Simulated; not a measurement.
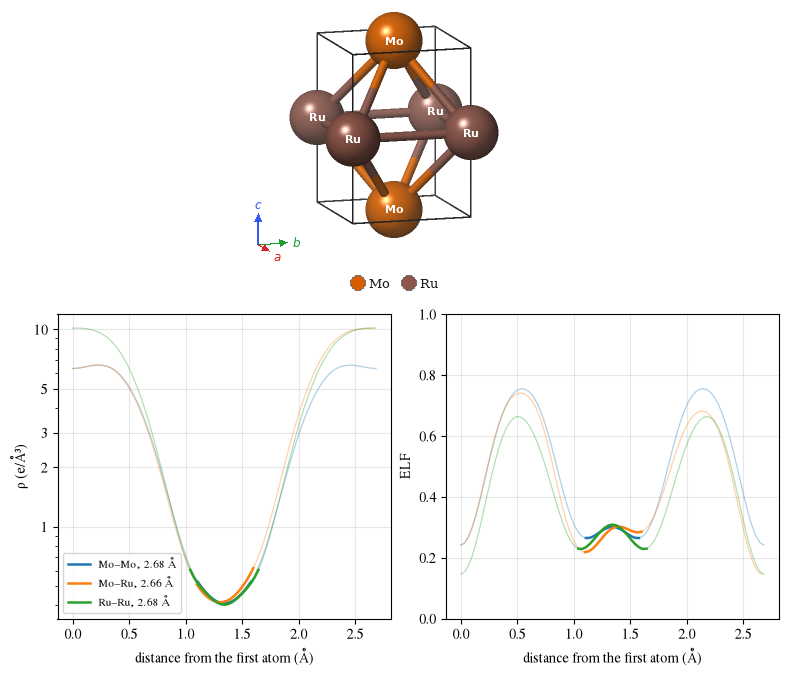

Figure 1: MoRu. Valence electron density and electron localisation function along straight lines between neighbouring atoms. Thin, pale parts lie inside the atomic spheres. The structure is drawn too.

Space group P4/mmm; a structure generated by program, which may or may not match a known phase; changed on purpose from its base cell (volume × 0.91, shape and atoms relaxed); computed pressure about 32 GPa in this cell; computed without spin polarisation.

Computed with an electronic-structure code, DFT PBE, scalar-relativistic, plane waves, PAW.

In a PAW calculation such maps are meaningful between the atoms, not at the nuclei.

```xyz
2
Lattice="2.6837 0.0000 0.0000 0.0000 2.6837 0.0000 0.0000 0.0000 3.7399" Properties=species:S:1:pos:R:3 pbc="T T T"
Mo    1.3418    1.3418    0.0000
Ru    0.0000    0.0000    1.8699
```

> Compare the contacts.

Mo–Mo (2.68 Å): ρ at the midpoint is about 0.41 e/Å³; the ELF is about 0.30 at the midpoint.
Mo–Ru (2.66 Å): ρ at the midpoint is about 0.42 e/Å³; the ELF is about 0.30 at the midpoint (no shared electron pair shows on this line).
Ru–Ru (2.68 Å): the density is about 0.4 e/Å³ at the midpoint; the ELF is about 0.30 at the midpoint.

A run of the PBE fixed-volume relaxation behind this (2 atoms in its input) needed 51 s of wall time on one thread of Arm Neoverse V1, with a peak memory of 0.52 GiB. Launch command: `dft run input.yaml --threads 1 --pin off --max-ram 2560MiB --backend cpu --events-out ev --progress --plain --runs-dir out`. The host was shared with other jobs. The program was a development build.
